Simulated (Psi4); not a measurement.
**Run report: SiHCl2F (charge +1), single-point calculation**

The run: single-point calculation of SiHCl2F, charge +1, multiplicity 2. Method and program: wB97X-D/def2-SVPD, UKS (Psi4 1.11).

The geometry was optimised with wB97X-D/def2-SVPD.

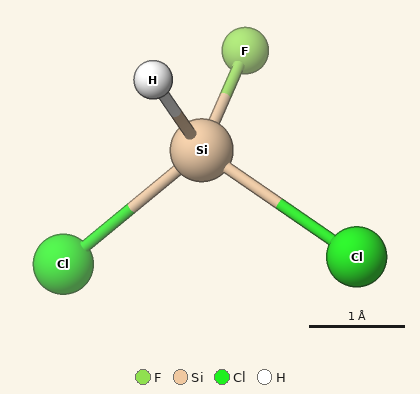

Fig. 1: The input geometry (ball-and-stick view, seen at a tilt). Bond lengths as drawn: Cl–Si 2.05 Å, F–Si 1.62 Å and H–Si 1.47 Å.

Key numbers

```csv
quantity,value
outcome,converged
total energy,−1309.566647 hartree
dispersion energy,−0.001184 hartree
basis functions,109
⟨S²⟩,0.758
hardware,"1 thread of AMD EPYC (Zen 3), 32 GiB of memory available, shared host"
wall time,14 s
peak memory,0.64 GiB
```

Input file (calc.in)
```
memory 1600 MB

molecule {
  1 2
  F      0.037478    -0.695501     1.494487
  Si     0.128159    -0.047633     0.013673
  Cl    -0.514566     1.891318     0.134006
  Cl    -1.101607    -1.121333    -1.220001
  H      1.518260    -0.107613    -0.455565
  symmetry c1
}

set reference uks

E, wfn = energy('wb97x-d/def2-SVPD', return_wfn=True)
```

Launch command:
```bash
psi4 calc.in calc.out -n 1
```

Output
```
Psi4 1.11 release

   => Loading Basis Set <=

    Name: DEF2-SVPD
    Role: ORBITAL
    Keyword: BASIS

   => WB97X-D: Empirical Dispersion <=

    Chai and Head-Gordon Dispersion Correction

        s6 =       1.000000

         ---------------------------------------------------------
                                   SCF
                              UKS Reference
                        1 Threads,   1525 MiB Core
         ---------------------------------------------------------

  ==> Geometry <==

    Molecular point group: c1
    Full point group: C1

    Geometry (in Angstrom), charge = 1, multiplicity = 2:

       Center              X                  Y                   Z               Mass
    ------------   -----------------  -----------------  -----------------  -----------------
         F            0.467326103130    -0.799562347651     1.576404091747    18.998403162730
         SI           0.558007103130    -0.151694347651     0.095590091747    27.976926534650
         CL          -0.084717896870     1.787256652349     0.215923091747    34.968852682000
         CL          -0.671758896870    -1.225394347651    -1.138083908253    34.968852682000
         H            1.948108103130    -0.211674347651    -0.373647908253     1.007825032230

  Running in c1 symmetry.

  Rotational constants: A =      0.15678  B =      0.08065  C =      0.05772 [cm^-1]
  Rotational constants: A =   4700.24814  B =   2417.86006  C =   1730.49672 [MHz]
  Nuclear repulsion =  277.428794365117028

  Charge       = 1
  Multiplicity = 2
  Electrons    = 57
  Nalpha       = 29
  Nbeta        = 28

  ==> Algorithm <==

  SCF Algorithm Type is DF.
  DIIS enabled.
  MOM disabled.
  Fractional occupation disabled.
  Guess Type is SAD.
  Energy threshold   = 1.00e-06
  Density threshold  = 1.00e-06
  Integral threshold = 1.00e-12

  ==> Primary Basis <==

  Basis Set: DEF2-SVPD
    Blend: DEF2-SVPD
    Number of shells: 45
    Number of basis functions: 109
    Number of Cartesian functions: 117
    Spherical Harmonics?: true
    Max angular momentum: 2

  ==> DFT Potential <==

   => LibXC <=

    Version 7.1.2

   => Composite Functional: WB97X-D <=

    wB97X-D Hyb-GGA Exchange-Correlation Functional

    Deriv               =              1
    GGA                 =           TRUE
    Meta                =          FALSE

    Exchange Hybrid     =           TRUE
    MP2 Hybrid          =          FALSE

   => Exchange-Correlation Functionals <=

    1.0000   wB97X-D range-separated functional

   => Exact (HF) Exchange <=

    0.7780            HF,LR [omega = 0.2000]
    0.2220               HF

   => LibXC Density Thresholds  <==

    XC_HYB_GGA_XC_WB97X_D:  1.00E-14

   => Molecular Quadrature <=

    Radial Scheme          =       TREUTLER
    Pruning Scheme         =           NONE
    Nuclear Scheme         =       TREUTLER

    Blocking Scheme        =         OCTREE
    BS radius alpha        =              1
    Pruning alpha          =              1
    Radial Points          =             75
    Spherical Points       =            302
    Total Points           =         108578
    Total Blocks           =            892
    Max Points             =            256
    Max Functions          =            106
    Weights Tolerance      =       1.00E-15

   => Loading Basis Set <=

    Name: (DEF2-SVPD AUX)
    Role: JKFIT
    Keyword: DF_BASIS_SCF

  ==> Integral Setup <==

  DFHelper Memory: AOs need 0.130 GiB; user supplied 0.833 GiB.
  SCF_SUBTYPE=INCORE selected. In-core MEM_DF algorithm will be used.
  Using in-core AOs.

  ==> MemDFJK: Density-Fitted J/K Matrices <==

    J tasked:                   Yes
    K tasked:                   Yes
    wK tasked:                  Yes
    Omega:                2.000E-01
    Memory [MiB]:               852
    Algorithm:                 Core
    Schwarz Cutoff:           1E-12
    Mask sparsity (%):       1.2962
    Fitting Condition:        1E-10

   => Auxiliary Basis Set <=

  Basis Set: (DEF2-SVPD AUX)
    Blend: DEF2-UNIVERSAL-JKFIT
    Number of shells: 145
    Number of basis functions: 479
    Number of Cartesian functions: 578
    Spherical Harmonics?: true
    Max angular momentum: 4

  Cached 100.0% of DFT collocation blocks in 0.285 [GiB].

  Minimum eigenvalue in the overlap matrix is 6.7271081118E-04.
  Reciprocal condition number of the overlap matrix is 9.3826534615E-05.
    Using symmetric orthogonalization.

  ==> Pre-Iterations <==

  SCF Guess: Superposition of Atomic Densities via on-the-fly atomic UHF (no occupation information).

   -------------------------
    Irrep   Nso     Nmo
   -------------------------
     A        109     109
   -------------------------
    Total     109     109
   -------------------------

  ==> Iterations <==

                           Total Energy        Delta E     RMS |[F,P]|

   @DF-UKS iter SAD: -1309.75262228740667   -1.30975e+03   0.00000e+00
   @DF-UKS iter   1: -1309.48183587777680    2.70786e-01   3.91861e-03 DIIS/ADIIS
   @DF-UKS iter   2: -1309.45455167184787    2.72842e-02   5.23610e-03 DIIS/ADIIS
   @DF-UKS iter   3: -1309.56500306160819   -1.10451e-01   3.99384e-04 DIIS/ADIIS
   @DF-UKS iter   4: -1309.56598631854263   -9.83257e-04   2.03481e-04 DIIS/ADIIS
   @DF-UKS iter   5: -1309.56639971926120   -4.13401e-04   4.52462e-05 DIIS
   @DF-UKS iter   6: -1309.56649188427696   -9.21650e-05   2.65920e-05 DIIS
   @DF-UKS iter   7: -1309.56654853521763   -5.66509e-05   1.90954e-05 DIIS
   @DF-UKS iter   8: -1309.56659189996367   -4.33647e-05   1.17236e-05 DIIS
   @DF-UKS iter   9: -1309.56661795260652   -2.60526e-05   7.68420e-06 DIIS
   @DF-UKS iter  10: -1309.56663129108188   -1.33385e-05   5.61277e-06 DIIS
   @DF-UKS iter  11: -1309.56664221152778   -1.09204e-05   3.40504e-06 DIIS
   @DF-UKS iter  12: -1309.56664633828200   -4.12675e-06   1.05459e-06 DIIS
   @DF-UKS iter  13: -1309.56664664010259   -3.01821e-07   3.41219e-07 DIIS
  Energy and wave function converged.

  ==> Post-Iterations <==

   Electrons on quadrature grid:
      Nalpha   =   28.9999848848 ; deviation = -1.512e-05
      Nbeta    =   27.9999845904 ; deviation = -1.541e-05
      Ntotal   =   56.9999694752 ; deviation = -3.052e-05

   @Spin Contamination Metric:   7.549084943E-03
   @S^2 Expected:                7.500000000E-01
   @S^2 Observed:                7.575490849E-01
   @S   Expected:                5.000000000E-01
   @S   Observed:                5.000000000E-01

    Orbital Energies [Eh]
    ---------------------

    Alpha Occupied:

       1A   -101.982598     2A   -101.982587     3A    -66.643375
       4A    -25.047967     5A     -9.885205     6A     -9.885203
       7A     -7.639311     8A     -7.639306     9A     -7.633263
      10A     -7.633250    11A     -7.628047    12A     -7.628033
      13A     -5.761911    14A     -4.111272    15A     -4.111009
      16A     -4.109044    17A     -1.500455    18A     -1.225654
      19A     -1.203641    20A     -0.906709    21A     -0.802557
      22A     -0.791598    23A     -0.787595    24A     -0.735145
      25A     -0.728923    26A     -0.700436    27A     -0.694326
      28A     -0.693495    29A     -0.669521

    Alpha Virtual:

      30A     -0.169688    31A     -0.141671    32A     -0.137923
      33A     -0.095965    34A     -0.069780    35A     -0.030603
      36A     -0.022797    37A     -0.022259    38A     -0.015831
      39A     -0.006216    40A      0.005360    41A      0.010891
      42A      0.024230    43A      0.030380    44A      0.034336
      45A      0.048803    46A      0.080675    47A      0.083068
      48A      0.089479    49A      0.134705    50A      0.136323
      51A      0.152878    52A      0.154806    53A      0.175466
      54A      0.190190    55A      0.191069    56A      0.194207
      57A      0.209925    58A      0.219805    59A      0.248049
      60A      0.248748    61A      0.252691    62A      0.283115
      63A      0.289121    64A      0.335249    65A      0.360104
      66A      0.434038    67A      0.436154    68A      0.462802
      69A      0.473234    70A      0.499311    71A      0.500872
      72A      0.541945    73A      0.620843    74A      0.624736
      75A      0.656470    76A      0.703505    77A      0.711687
      78A      0.714844    79A      0.767869    80A      0.793579
      81A      0.804316    82A      0.806265    83A      0.813047
      84A      0.823897    85A      0.826931    86A      0.844734
      87A      0.892666    88A      0.898502    89A      0.906469
      90A      0.975279    91A      0.980276    92A      1.033159
      93A      1.065318    94A      1.083581    95A      1.124592
      96A      1.277278    97A      1.325215    98A      1.402464
      99A      1.462863   100A      1.571561   101A      1.624029
     102A      1.677890   103A      1.986414   104A      2.017680
     105A      3.214216   106A      3.215581   107A      3.237705
     108A      3.241901   109A      3.403670

    Beta Occupied:

       1A   -101.979886     2A   -101.979876     3A    -66.643511
       4A    -25.047465     5A     -9.882210     6A     -9.882201
       7A     -7.633294     8A     -7.633291     9A     -7.627673
      10A     -7.627667    11A     -7.625982    12A     -7.625968
      13A     -5.762086    14A     -4.111605    15A     -4.111045
      16A     -4.108969    17A     -1.498977    18A     -1.206930
      19A     -1.183936    20A     -0.891341    21A     -0.790988
      22A     -0.781412    23A     -0.779818    24A     -0.723147
      25A     -0.712836    26A     -0.688135    27A     -0.663599
      28A     -0.639911

    Beta Virtual:

      29A     -0.478502    30A     -0.163282    31A     -0.138945
      32A     -0.133166    33A     -0.091745    34A     -0.064165
      35A     -0.026259    36A     -0.022084    37A     -0.021022
      38A     -0.013958    39A     -0.004163    40A      0.006599
      41A      0.013076    42A      0.026846    43A      0.033502
      44A      0.040255    45A      0.050211    46A      0.085929
      47A      0.086240    48A      0.092601    49A      0.137175
      50A      0.140832    51A      0.153726    52A      0.155999
      53A      0.178419    54A      0.193474    55A      0.194237
      56A      0.197235    57A      0.211856    58A      0.222885
      59A      0.251347    60A      0.252336    61A      0.255328
      62A      0.285838    63A      0.291837    64A      0.337087
      65A      0.361555    66A      0.435661    67A      0.436943
      68A      0.464284    69A      0.474298    70A      0.501230
      71A      0.502684    72A      0.545587    73A      0.622860
      74A      0.626244    75A      0.659848    76A      0.710516
      77A      0.718310    78A      0.721547    79A      0.769389
      80A      0.802404    81A      0.818501    82A      0.820295
      83A      0.825750    84A      0.836912    85A      0.838088
      86A      0.853791    87A      0.896965    88A      0.902852
      89A      0.916959    90A      0.981671    91A      0.994218
      92A      1.038483    93A      1.073561    94A      1.096441
      95A      1.134462    96A      1.283370    97A      1.330628
      98A      1.410960    99A      1.468398   100A      1.595288
     101A      1.644781   102A      1.678504   103A      1.988817
     104A      2.037415   105A      3.214504   106A      3.216649
     107A      3.239284   108A      3.242414   109A      3.405002

    Final Occupation by Irrep:
              A
    DOCC [    28 ]
    SOCC [     1 ]
    NA   [    29 ]
    NB   [    28 ]

  @DF-UKS Final Energy: -1309.56664664010259

   => Energetics <=

    Nuclear Repulsion Energy =            277.4287943651170281
    One-Electron Energy =               -2349.3389951806520912
    Two-Electron Energy =                 826.3664155381384262
    DFT Exchange-Correlation Energy =     -64.0216776480532133
    Empirical Dispersion Energy =          -0.0011837146528660
    VV10 Nonlocal Energy =                  0.0000000000000000
    Total Energy =                      -1309.5666466401025900

  UHF NO Occupations:
  HONO-2 :   27  A 1.9983265
  HONO-1 :   28  A 1.9982340
  HONO-0 :   29  A 1.0000000
  LUNO+0 :   30  A 0.0017660
  LUNO+1 :   31  A 0.0016735
  LUNO+2 :   32  A 0.0001451
  LUNO+3 :   33  A 0.0001224

Computation Completed

Properties will be evaluated at   0.000000,   0.000000,   0.000000 [a0]

Properties computed using the SCF density matrix

 Multipole Moments:

 ------------------------------------------------------------------------------------
     Multipole            Electronic (a.u.)      Nuclear  (a.u.)        Total (a.u.)
 ------------------------------------------------------------------------------------

 L = 1.  Multiply by 2.5417464519 to convert [e a0] to [Debye]
 Dipole X            :         -1.5254628            2.0901070            0.5646442
 Dipole Y            :          0.2212864            0.0381778            0.2594642
 Dipole Z            :          0.1690080           -0.9911305           -0.8221226
 Magnitude           :                                                    1.0305485

 ------------------------------------------------------------------------------------

	total time  =         12 seconds =       0.20 minutes

    Psi4 run time: 0:00:12.63
```
